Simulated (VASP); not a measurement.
## Run report: C16H (charge +1), geometry relaxation (part 1 of 7)

- system: C16H (defect cell, 17 atoms in the cell, total charge +1)
- method: Kohn-Sham DFT of a periodic cell, PBE, VASP PAW PBE potentials, recommended (VASP 6.6.1)

The run did not end well. It belongs to a series of runs on one base structure; here: end point A relaxed.

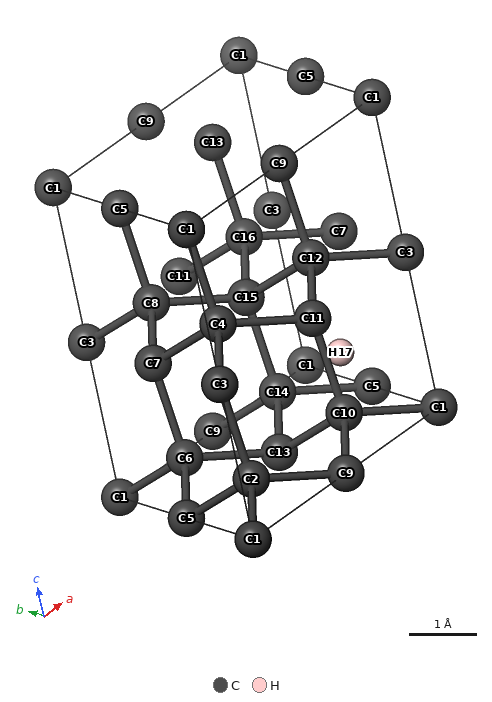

The input geometry (ball-and-stick view of the cell of the calculation, seen slightly off an axis; atoms are numbered from 1 in the order of the input).

**INCAR**
```
SYSTEM = HC16
PREC     = Accurate       ! precision mode
ENCUT    = 520            ! plane-wave cutoff, eV
EDIFF    = 1E-7           ! SCF threshold, eV
ISMEAR   = 0              ! smearing method
SIGMA    = 0.02           ! smearing width, eV
LREAL    = Auto         
LASPH    = .True.         ! aspherical terms in the spheres
NELM     = 100            ! most SCF steps
ALGO     = Normal         ! electronic algorithm
ISIF     = 2              ! what is computed and relaxed
LWAVE    = .False.        ! write WAVECAR
LCHARG   = .False.        ! write CHGCAR
GGA      = PE             ! functional
IBRION   = 2              ! ionic algorithm
NSW      = 80             ! ionic steps
EDIFFG   = -0.03          ! ionic threshold
NELECT   = 64.0
```

**KPOINTS**
```
regular mesh
0
Gamma
  3 3 3
  0 0 0
```

**POSCAR**
```
HC16
1.0
    0.0000000000      3.5700000000      3.5700000000
    3.5700000000      0.0000000000      3.5700000000
    3.5700000000      3.5700000000      0.0000000000
C H
16 1
Direct
    0.0000000000      0.0000000000      0.0000000000
    0.1250000000      0.1250000000      0.1250000000
    0.0000000000      0.0000000000      0.5000000000
    0.1250000000      0.1250000000      0.6250000000
    0.0000000000      0.5000000000      0.0000000000
    0.1250000000      0.6250000000      0.1250000000
    0.0000000000      0.5000000000      0.5000000000
    0.1250000000      0.6250000000      0.6250000000
    0.5000000000      0.0000000000      0.0000000000
    0.6250000000      0.1250000000      0.1250000000
    0.5000000000      0.0000000000      0.5000000000
    0.6250000000      0.1250000000      0.6250000000
    0.5000000000      0.5000000000      0.0000000000
    0.6250000000      0.6250000000      0.1250000000
    0.5000000000      0.5000000000      0.5000000000
    0.6250000000      0.6250000000      0.6250000000
    0.7420484000      0.2526254000      0.2528144000
```

Hardware: 1 thread of Intel Xeon @ 2.50GHz (Skylake/Cascade Lake), 64 GiB of memory available, shared host.

Launched with:
```bash
cat potpaw_PBE.64/C/POTCAR potpaw_PBE.64/H/POTCAR > POTCAR
mpirun -np 1 vasp_std > vasp.out
```

**OSZICAR**
```
N       E                     dE             d eps       ncg     rms          rms(c)
DAV:   1     0.191287535803E+03    0.19129E+03   -0.34590E+04  1148   0.154E+03
DAV:   2    -0.144749358141E+03   -0.33604E+03   -0.31940E+03  1469   0.281E+02
DAV:   3    -0.158586269354E+03   -0.13837E+02   -0.13670E+02  1400   0.567E+01
DAV:   4    -0.158837465693E+03   -0.25120E+00   -0.25049E+00  1424   0.786E+00
DAV:   5    -0.158844562708E+03   -0.70970E-02   -0.70907E-02  1423   0.118E+00    0.156E+01
DAV:   6    -0.155479413898E+03    0.33651E+01   -0.23613E+00  1328   0.765E+00    0.921E+00
DAV:   7    -0.154303687657E+03    0.11757E+01   -0.30858E+00  1344   0.857E+00    0.232E+00
DAV:   8    -0.154309909928E+03   -0.62223E-02   -0.26228E-01  1382   0.270E+00    0.672E-01
DAV:   9    -0.154298965811E+03    0.10944E-01   -0.33469E-02  1480   0.115E+00    0.345E-01
DAV:  10    -0.154299377922E+03   -0.41211E-03   -0.41175E-03  1379   0.340E-01    0.936E-02
DAV:  11    -0.154299335189E+03    0.42733E-04   -0.37066E-04  1424   0.112E-01    0.349E-02
DAV:  12    -0.154299347614E+03   -0.12425E-04   -0.10078E-04  1440   0.545E-02    0.256E-02
DAV:  13    -0.154299348663E+03   -0.10488E-05   -0.27110E-05  1408   0.333E-02    0.721E-03
DAV:  14    -0.154299351227E+03   -0.25640E-05   -0.73500E-06  1392   0.170E-02    0.376E-03
DAV:  15    -0.154299351173E+03    0.53614E-07   -0.76630E-07  1383   0.489E-03
   1 F= -.15429935E+03 E0= -.15429889E+03  d E =-.154299E+03
       N       E                     dE             d eps       ncg     rms          rms(c)
DAV:   1    -0.153940370795E+03    0.35898E+00   -0.66776E+01  1148   0.458E+01    0.162E+00
DAV:   2    -0.154056546423E+03   -0.11618E+00   -0.16063E+00  1408   0.704E+00    0.107E+00
DAV:   3    -0.154045867327E+03    0.10679E-01   -0.75313E-02  1374   0.154E+00    0.630E-01
DAV:   4    -0.154045941775E+03   -0.74448E-04   -0.13055E-02  1408   0.590E-01    0.358E-01
DAV:   5    -0.154045847803E+03    0.93972E-04   -0.33045E-03  1414   0.334E-01    0.565E-02
DAV:   6    -0.154045794747E+03    0.53056E-04   -0.54997E-04  1496   0.137E-01    0.439E-02
DAV:   7    -0.154045793078E+03    0.16695E-05   -0.16128E-04  1400   0.732E-02    0.130E-02
DAV:   8    -0.154045792714E+03    0.36390E-06   -0.39184E-05  1408   0.392E-02    0.666E-03
DAV:   9    -0.154045793014E+03   -0.29986E-06   -0.48045E-06  1391   0.129E-02    0.172E-03
DAV:  10    -0.154045792949E+03    0.64952E-07   -0.56975E-07  1440   0.487E-03
   2 F= -.15404579E+03 E0= -.15404579E+03  d E =0.253558E+00
       N       E                     dE             d eps       ncg     rms          rms(c)
DAV:   1    -0.154364348198E+03   -0.31856E+00   -0.28384E+01  1148   0.296E+01    0.115E+00
DAV:   2    -0.154408083843E+03   -0.43736E-01   -0.64448E-01  1408   0.451E+00    0.628E-01
DAV:   3    -0.154404074157E+03    0.40097E-02   -0.29834E-02  1382   0.968E-01    0.322E-01
DAV:   4    -0.154403945333E+03    0.12882E-03   -0.47639E-03  1408   0.363E-01    0.163E-01
DAV:   5    -0.154403965351E+03   -0.20018E-04   -0.88848E-04  1463   0.174E-01    0.382E-02
DAV:   6    -0.154403935708E+03    0.29643E-04   -0.15392E-04  1512   0.721E-02    0.267E-02
DAV:   7    -0.154403931747E+03    0.39608E-05   -0.55149E-05  1408   0.395E-02    0.734E-03
DAV:   8    -0.154403932203E+03   -0.45558E-06   -0.72929E-06  1408   0.159E-02    0.184E-03
DAV:   9    -0.154403932298E+03   -0.94523E-07   -0.69678E-07  1391   0.492E-03
   3 F= -.15440393E+03 E0= -.15440393E+03  d E =-.104581E+00
       N       E                     dE             d eps       ncg     rms          rms(c)
DAV:   1    -0.154403445910E+03    0.48629E-03   -0.91479E-01  1186   0.527E+00    0.198E-01
DAV:   2    -0.154404530878E+03   -0.10850E-02   -0.21231E-02  1405   0.816E-01    0.118E-01
DAV:   3    -0.154404398436E+03    0.13244E-03   -0.13540E-03  1423   0.204E-01    0.568E-02
DAV:   4    -0.154404402313E+03   -0.38762E-05   -0.28322E-04  1384   0.810E-02    0.365E-02
DAV:   5    -0.154404400957E+03    0.13552E-05   -0.44299E-05  1496   0.412E-02    0.626E-03
DAV:   6    -0.154404400038E+03    0.91989E-06   -0.73118E-06  1430   0.153E-02    0.523E-03
DAV:   7    -0.154404399658E+03    0.37996E-06   -0.25133E-06  1400   0.934E-03    0.131E-03
DAV:   8    -0.154404399697E+03   -0.39728E-07   -0.48872E-07  1302   0.386E-03
   4 F= -.15440440E+03 E0= -.15440440E+03  d E =-.467400E-03
       N       E                     dE             d eps       ncg     rms          rms(c)
DAV:   1    -0.154406426417E+03   -0.20268E-02   -0.20491E-01  1154   0.249E+00    0.938E-02
DAV:   2    -0.154406670163E+03   -0.24375E-03   -0.47404E-03  1408   0.385E-01    0.557E-02
DAV:   3    -0.154406640929E+03    0.29234E-04   -0.29879E-04  1424   0.959E-02    0.273E-02
DAV:   4    -0.154406641664E+03   -0.73507E-06   -0.61720E-05  1384   0.378E-02    0.174E-02
DAV:   5    -0.154406641238E+03    0.42556E-06   -0.98739E-06  1488   0.193E-02    0.294E-03
DAV:   6    -0.154406641044E+03    0.19409E-06   -0.16180E-06  1422   0.722E-03    0.246E-03
DAV:   7    -0.154406640955E+03    0.89739E-07   -0.53566E-07  1288   0.435E-03
   5 F= -.15440664E+03 E0= -.15440664E+03  d E =-.270866E-02
       N       E                     dE             d eps       ncg     rms          rms(c)
DAV:   1    -0.154410026429E+03   -0.33854E-02   -0.63444E-02  1148   0.144E+00    0.584E-02
DAV:   2    -0.154410060863E+03   -0.34434E-04   -0.13812E-03  1424   0.208E-01    0.320E-02
DAV:   3    -0.154410056936E+03    0.39268E-05   -0.14533E-04  1448   0.712E-02    0.157E-02
DAV:   4    -0.154410057457E+03   -0.52120E-06   -0.19736E-05  1400   0.218E-02    0.951E-03
DAV:   5    -0.154410057414E+03    0.42555E-07   -0.22226E-06  1384   0.842E-03    0.138E-03
DAV:   6    -0.154410057415E+03   -0.96634E-09   -0.13989E-07   952   0.278E-03
   6 F= -.15441006E+03 E0= -.15441006E+03  d E =-.341646E-02
       N       E                     dE             d eps       ncg     rms          rms(c)
DAV:   1    -0.154423106223E+03   -0.13049E-01   -0.57092E-01  1148   0.432E+00    0.167E-01
DAV:   2    -0.154423485931E+03   -0.37971E-03   -0.12069E-02  1408   0.610E-01    0.930E-02
DAV:   3    -0.154423449817E+03    0.36114E-04   -0.12253E-03  1440   0.208E-01    0.454E-02
DAV:   4    -0.154423454507E+03   -0.46903E-05   -0.17309E-04  1400   0.646E-02    0.281E-02
DAV:   5    -0.154423453704E+03    0.80382E-06   -0.19395E-05  1384   0.246E-02    0.426E-03
DAV:   6    -0.154423453671E+03    0.33039E-07   -0.13791E-06  1464   0.828E-03    0.223E-03
DAV:   7    -0.154423453720E+03   -0.49151E-07   -0.72714E-07  1400   0.487E-03
   7 F= -.15442345E+03 E0= -.15442345E+03  d E =-.168128E-01
       N       E                     dE             d eps       ncg     rms          rms(c)
DAV:   1    -0.154459013031E+03   -0.35559E-01   -0.22831E+00  1148   0.862E+00    0.311E-01
DAV:   2    -0.154460877807E+03   -0.18648E-02   -0.45325E-02  1384   0.117E+00    0.178E-01
DAV:   3    -0.154460728278E+03    0.14953E-03   -0.42894E-03  1448   0.393E-01    0.840E-02
DAV:   4    -0.154460750657E+03   -0.22378E-04   -0.65557E-04  1399   0.126E-01    0.539E-02
DAV:   5    -0.154460748931E+03    0.17258E-05   -0.69427E-05  1392   0.460E-02    0.891E-03
DAV:   6    -0.154460748923E+03    0.75420E-08   -0.46172E-06  1488   0.153E-02    0.421E-03
DAV:   7    -0.154460749102E+03   -0.17916E-06   -0.24262E-06  1400   0.888E-03    0.187E-03
DAV:   8    -0.154460749073E+03    0.29883E-07   -0.52491E-07  1400   0.421E-03
   8 F= -.15446075E+03 E0= -.15446075E+03  d E =-.541081E-01
       N       E                     dE             d eps       ncg     rms          rms(c)
DAV:   1    -0.154540137233E+03   -0.79388E-01   -0.90853E+00  1149   0.172E+01    0.571E-01
DAV:   2    -0.154549716779E+03   -0.95795E-02   -0.16620E-01  1376   0.221E+00    0.332E-01
DAV:   3    -0.154549146825E+03    0.56995E-03   -0.12574E-02  1416   0.677E-01    0.150E-01
DAV:   4    -0.154549252377E+03   -0.10555E-03   -0.20618E-03  1399   0.222E-01    0.960E-02
DAV:   5    -0.154549261727E+03   -0.93493E-05   -0.20563E-04  1384   0.781E-02    0.180E-02
DAV:   6    -0.154549263770E+03   -0.20438E-05   -0.11631E-05  1448   0.222E-02    0.776E-03
DAV:   7    -0.154549264297E+03   -0.52620E-06   -0.43748E-06  1408   0.122E-02    0.245E-03
DAV:   8    -0.154549264280E+03    0.16373E-07   -0.89696E-07  1400   0.545E-03
   9 F= -.15454926E+03 E0= -.15454926E+03  d E =-.142623E+00
       N       E                     dE             d eps       ncg     rms          rms(c)
DAV:   1    -0.154490358724E+03    0.58906E-01   -0.35051E+01  1154   0.340E+01    0.101E+00
DAV:   2    -0.154547288885E+03   -0.56930E-01   -0.66164E-01  1384   0.424E+00    0.602E-01
DAV:   3    -0.154546273122E+03    0.10158E-02   -0.24894E-02  1384   0.922E-01    0.286E-01
DAV:   4    -0.154546779105E+03   -0.50598E-03   -0.37059E-03  1408   0.313E-01    0.142E-01
DAV:   5    -0.154546934138E+03   -0.15503E-03   -0.35678E-04  1408   0.109E-01    0.302E-02
DAV:   6    -0.154546940560E+03   -0.64213E-05   -0.46988E-05  1408   0.386E-02    0.126E-02
DAV:   7    -0.154546942857E+03   -0.22976E-05   -0.69101E-06  1384   0.148E-02    0.368E-03
DAV:   8    -0.154546943015E+03   -0.15747E-06   -0.78662E-07  1408   0.568E-03    0.133E-03
DAV:   9    -0.154546943032E+03   -0.17511E-07   -0.16220E-07   944   0.233E-03
  10 F= -.15454694E+03 E0= -.15454694E+03  d E =-.140302E+00
       N       E                     dE             d eps       ncg     rms          rms(c)
DAV:   1    -0.154577014857E+03   -0.30072E-01   -0.12745E+01  1151   0.205E+01    0.574E-01
DAV:   2    -0.154595459943E+03   -0.18445E-01   -0.21737E-01  1416   0.240E+00    0.364E-01
DAV:   3    -0.154594774365E+03    0.68558E-03   -0.74650E-03  1384   0.495E-01    0.178E-01
DAV:   4    -0.154594887939E+03   -0.11357E-03   -0.11193E-03  1416   0.175E-01    0.853E-02
DAV:   5    -0.154594931766E+03   -0.43826E-04   -0.10903E-04  1408   0.604E-02    0.185E-02
DAV:   6    -0.154594931645E+03    0.12051E-06   -0.22952E-05  1400   0.269E-02    0.746E-03
DAV:   7    -0.154594932363E+03   -0.71753E-06   -0.31397E-06  1384   0.971E-03    0.243E-03
DAV:   8    -0.154594932386E+03   -0.23213E-07   -0.45948E-07  1279   0.420E-03
  11 F= -.15459493E+03 E0= -.15459493E+03  d E =-.188291E+00
       N       E                     dE             d eps       ncg     rms          rms(c)
DAV:   1    -0.154597099382E+03   -0.21670E-02   -0.94043E-01  1151   0.554E+00    0.159E-01
DAV:   2    -0.154598335586E+03   -0.12362E-02   -0.15324E-02  1384   0.647E-01    0.973E-02
DAV:   3    -0.154598291324E+03    0.44262E-04   -0.65348E-04  1392   0.149E-01    0.443E-02
DAV:   4    -0.154598301111E+03   -0.97868E-05   -0.96832E-05  1376   0.499E-02    0.235E-02
DAV:   5    -0.154598304191E+03   -0.30795E-05   -0.95290E-06  1408   0.173E-02    0.498E-03
DAV:   6    -0.154598304332E+03   -0.14175E-06   -0.11697E-06  1384   0.603E-03    0.209E-03
DAV:   7    -0.154598304390E+03   -0.57930E-07   -0.14471E-07   984   0.222E-03
  12 F= -.15459830E+03 E0= -.15459830E+03  d E =-.191663E+00
       N       E                     dE             d eps       ncg     rms          rms(c)
DAV:   1    -0.154598366954E+03   -0.62621E-04   -0.33147E-05  1220   0.327E-02    0.915E-04
DAV:   2    -0.154598366998E+03   -0.43865E-07   -0.49806E-07  1320   0.363E-03
  13 F= -.15459837E+03 E0= -.15459837E+03  d E =-.626073E-04
       N       E                     dE             d eps       ncg     rms          rms(c)
DAV:   1    -0.154598552426E+03   -0.18547E-03   -0.29844E-04  1167   0.980E-02    0.290E-03
DAV:   2    -0.154598552822E+03   -0.39577E-06   -0.46385E-06  1432   0.110E-02    0.179E-03
DAV:   3    -0.154598552819E+03    0.30973E-08   -0.15994E-07   935   0.250E-03
  14 F= -.15459855E+03 E0= -.15459855E+03  d E =-.248429E-03
       N       E                     dE             d eps       ncg     rms          rms(c)
DAV:   1    -0.154598913470E+03   -0.36065E-03   -0.11935E-03  1166   0.196E-01    0.567E-03
DAV:   2    -0.154598915045E+03   -0.15745E-05   -0.18534E-05  1423   0.221E-02    0.348E-03
DAV:   3    -0.154598915028E+03    0.17114E-07   -0.70999E-07  1384   0.490E-03
  15 F= -.15459892E+03 E0= -.15459892E+03  d E =-.610637E-03
       N       E                     dE             d eps       ncg     rms          rms(c)
DAV:   1    -0.154599595796E+03   -0.68075E-03   -0.47777E-03  1159   0.392E-01    0.114E-02
DAV:   2    -0.154599602023E+03   -0.62268E-05   -0.74190E-05  1408   0.443E-02    0.702E-03
DAV:   3    -0.154599601927E+03    0.95290E-07   -0.29715E-06  1392   0.100E-02    0.307E-03
DAV:   4    -0.154599601999E+03   -0.71092E-07   -0.41019E-07  1176   0.330E-03
  16 F= -.15459960E+03 E0= -.15459960E+03  d E =-.129761E-02
       N       E                     dE             d eps       ncg     rms          rms(c)
DAV:   1    -0.154600800078E+03   -0.11982E-02   -0.19105E-02  1154   0.784E-01    0.219E-02
DAV:   2    -0.154600824845E+03   -0.24767E-04   -0.29710E-04  1408   0.887E-02    0.134E-02
DAV:   3    -0.154600824355E+03    0.49043E-06   -0.11600E-05  1392   0.197E-02    0.598E-03
DAV:   4    -0.154600824585E+03   -0.23012E-06   -0.15868E-06  1400   0.642E-03    0.305E-03
DAV:   5    -0.154600824670E+03   -0.84892E-07   -0.16005E-07   928   0.238E-03
  17 F= -.15460082E+03 E0= -.15460082E+03  d E =-.252028E-02
       N       E                     dE             d eps       ncg     rms          rms(c)
DAV:   1    -0.154602545587E+03   -0.17210E-02   -0.76483E-02  1154   0.157E+00    0.435E-02
DAV:   2    -0.154602645384E+03   -0.99797E-04   -0.11923E-03  1408   0.177E-01    0.267E-02
DAV:   3    -0.154602643302E+03    0.20823E-05   -0.45223E-05  1384   0.389E-02    0.119E-02
DAV:   4    -0.154602644150E+03   -0.84825E-06   -0.61871E-06  1400   0.127E-02    0.600E-03
DAV:   5    -0.154602644456E+03   -0.30547E-06   -0.70220E-07  1376   0.470E-03    0.131E-03
DAV:   6    -0.154602644471E+03   -0.15008E-07   -0.71347E-08   952   0.157E-03
  18 F= -.15460264E+03 E0= -.15460264E+03  d E =-.434008E-02
       N       E                     dE             d eps       ncg     rms          rms(c)
DAV:   1    -0.154603200737E+03   -0.55628E-03   -0.30590E-01  1154   0.314E+00    0.864E-02
DAV:   2    -0.154603609819E+03   -0.40908E-03   -0.48102E-03  1408   0.355E-01    0.531E-02
DAV:   3    -0.154603601981E+03    0.78376E-05   -0.17060E-04  1384   0.751E-02    0.240E-02
DAV:   4    -0.154603605294E+03   -0.33134E-05   -0.23068E-05  1400   0.248E-02    0.117E-02
DAV:   5    -0.154603606479E+03   -0.11845E-05   -0.26504E-06  1424   0.918E-03    0.259E-03
DAV:   6    -0.154603606524E+03   -0.45191E-07   -0.30500E-07  1080   0.324E-03
  19 F= -.15460361E+03 E0= -.15460361E+03  d E =-.530213E-02
       N       E                     dE             d eps       ncg     rms          rms(c)
DAV:   1    -0.154606969816E+03   -0.33633E-02   -0.93133E-04  1174   0.174E-01    0.534E-03
DAV:   2    -0.154606971155E+03   -0.13385E-05   -0.17659E-05  1432   0.221E-02    0.344E-03
DAV:   3    -0.154606971048E+03    0.10646E-06   -0.81533E-07  1392   0.528E-03    0.144E-03
DAV:   4    -0.154606971049E+03   -0.11851E-08   -0.14766E-07  1039   0.194E-03
  20 F= -.15460697E+03 E0= -.15460697E+03  d E =-.336453E-02
       N       E                     dE             d eps       ncg     rms          rms(c)
DAV:   1    -0.154616951956E+03   -0.99809E-02   -0.83744E-03  1154   0.520E-01    0.160E-02
DAV:   2    -0.154616964297E+03   -0.12342E-04   -0.15945E-04  1432   0.663E-02    0.104E-02
DAV:   3    -0.154616963379E+03    0.91813E-06   -0.74421E-06  1392   0.159E-02    0.434E-03
DAV:   4    -0.154616963423E+03   -0.44139E-07   -0.14186E-06  1392   0.591E-03    0.262E-03
DAV:   5    -0.154616963420E+03    0.35679E-08   -0.11816E-07   926   0.200E-03
  21 F= -.15461696E+03 E0= -.15461696E+03  d E =-.133569E-01
       N       E                     dE             d eps       ncg     rms          rms(c)
DAV:   1    -0.154636451457E+03   -0.19488E-01   -0.33531E-02  1158   0.104E+00    0.320E-02
DAV:   2    -0.154636501414E+03   -0.49957E-04   -0.63992E-04  1432   0.133E-01    0.207E-02
DAV:   3    -0.154636497814E+03    0.36005E-05   -0.29553E-05  1392   0.317E-02    0.868E-03
DAV:   4    -0.154636498029E+03   -0.21534E-06   -0.56223E-06  1392   0.118E-02    0.522E-03
DAV:   5    -0.154636498072E+03   -0.42995E-07   -0.52907E-07  1376   0.399E-03
  22 F= -.15463650E+03 E0= -.15463650E+03  d E =-.328915E-01
       N       E                     dE             d eps       ncg     rms          rms(c)
DAV:   1    -0.154673575377E+03   -0.37077E-01   -0.13415E-01  1154   0.208E+00    0.639E-02
DAV:   2    -0.154673777753E+03   -0.20238E-03   -0.25662E-03  1432   0.265E-01    0.415E-02
DAV:   3    -0.154673763630E+03    0.14122E-04   -0.11632E-04  1392   0.629E-02    0.174E-02
DAV:   4    -0.154673764587E+03   -0.95704E-06   -0.21995E-05  1392   0.233E-02    0.104E-02
DAV:   5    -0.154673764877E+03   -0.28952E-06   -0.20887E-06  1384   0.792E-03    0.210E-03
DAV:   6    -0.154673764861E+03    0.16035E-07   -0.27767E-07  1055   0.301E-03
  23 F= -.15467376E+03 E0= -.15467376E+03  d E =-.701583E-01
       N       E                     dE             d eps       ncg     rms          rms(c)
DAV:   1    -0.154740289622E+03   -0.66525E-01   -0.53642E-01  1154   0.417E+00    0.127E-01
```

Cost: the PBE relaxation behind this (17 atoms in its input) was stopped at its time limit after 46 min of wall time on one MPI rank of Intel Xeon Platinum 8259CL (Skylake/Cascade Lake). The machine was shared with other jobs, which can slow a run.
